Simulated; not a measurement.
# Atomic motion in the optical modes of GaSb

GaSb (space group P6₃/mmc, No. 194), a = 3.964 Å and c = 7.009 Å. Drawn are two of the zone-centre modes. The arrows give direction and relative size of each atom's displacement. Modes computed with r²SCAN by linear response (a plane-wave cutoff of 500 eV and 12 × 12 × 6 k-points), at the computed lattice constants.

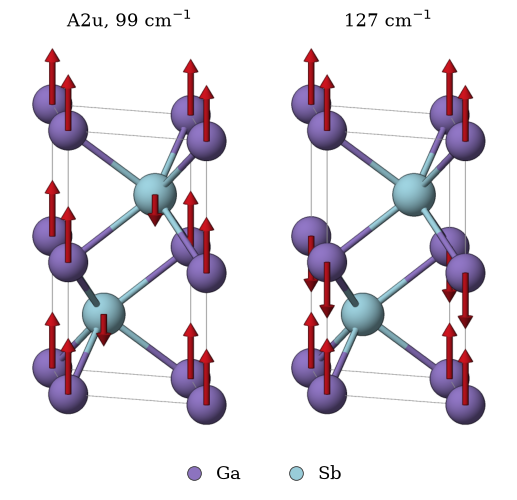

- The A2u mode at 99 cm⁻¹: Ga has 64 % of the kinetic energy.
- The mode at 127 cm⁻¹: the Sb atoms stay at rest and the Ga atoms move.

This is a hypothetical crystal: its structure was drawn up for calculations, not measured.

Cost of the run (DFPT phonons, r2SCAN, GaSb, 4 atoms, k-mesh 12×12×6, cutoff 500 eV): 6.8 min of wall time on 4 threads of Arm Neoverse V2, shared host.
